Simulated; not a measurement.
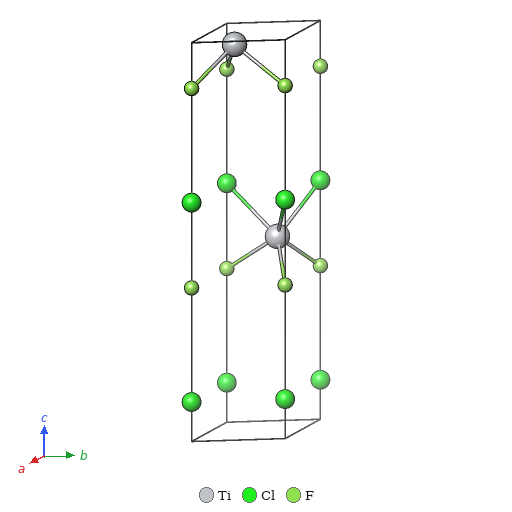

System: TiClF, space group P6_3mc (No. 186) (cell built by us, not taken from a database). The picture shows the cell.

Input file:
```
crystal:
  lattice:
    - [3.0884562177, 0.0, 0.0]
    - [-1.5442281089, 2.674681543, 0.0]
    - [0.0, 0.0, 13.3616830344]
  atoms:
    - { symbol: Ti, position: [0.3333333333, 0.6666666667, 0.4772378824] }
    - { symbol: Ti, position: [0.6666666667, 0.3333333333, 0.9772378824] }
    - { symbol: Cl, position: [0.0, 0.0, 0.0991111711] }
    - { symbol: Cl, position: [0.0, 0.0, 0.5991111711] }
    - { symbol: F, position: [0.0, 0.0, 0.3851641165] }
    - { symbol: F, position: [0.0, 0.0, 0.8851641165] }
basis:
  ecutwfc: 420
kpoints:
  mp_grid: { grid: [12, 12, 2] }
hamiltonian:
  xc: pbe
scf:
  occupations: { method: fixed }
output:
  forces: true
  stress: true
  eigenvalues: true
  polarization: {}
elastic:
  mode: relaxed_ion
  stencil: two_point
```

Launched with:
```bash
dft run input.yaml --threads 1 --pin off --max-ram 2560MiB --backend cpu --events-out ev --progress --plain --runs-dir out
```

Method: proper piezoelectric stress tensor of an insulator from Berry phases at small strains, Voigt columns xx yy zz yz xz xy, Cartesian axes of the cell vectors; plane waves with PAW datasets, Γ-centred k mesh. Level: PBE, no spin polarisation.

wave cutoff 420 eV; k mesh 12×12×2; occupations fixed; pressure 0 GPa; ions relaxed; strain amplitude 0.002.

What does the calculation give for the piezoelectric tensor e in Voigt notation?

The largest components, equal in size at 0.086 C/m², are e31 and e32. Five components exceed 1 % of the largest: e15 = −0.021, e24 = −0.021, e31 = −0.086, e32 = −0.086, e33 = −0.061 C/m².

|  | xx | yy | zz | yz | xz | xy |
| --- | --- | --- | --- | --- | --- | --- |
| x | 0.000 | 0.000 | 0.000 | 0.000 | −0.021 | 0.000 |
| y | 0.000 | 0.000 | 0.000 | −0.021 | 0.000 | 0.000 |
| z | −0.086 | −0.086 | −0.061 | 0.000 | 0.000 | 0.000 |

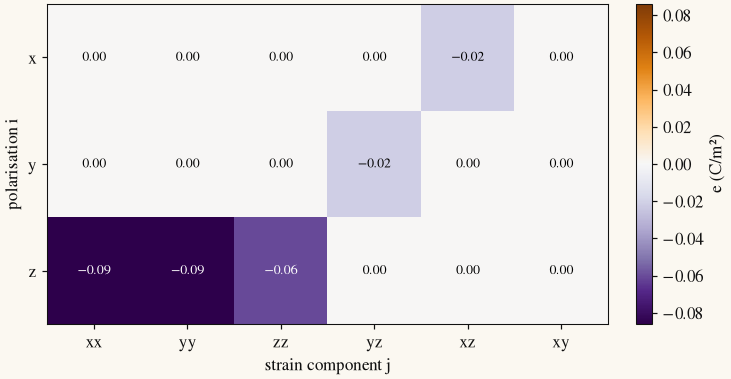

Keep in mind: a known weakness of the program can leave such a cell on a higher state.

Cost: the PBE elastic-constant run behind this (6 atoms in its input) took 16 min on one thread of Intel Xeon at 2.7 GHz, with a peak memory of 0.71 GiB. The host was shared, so the time is rough. The program was a development build.
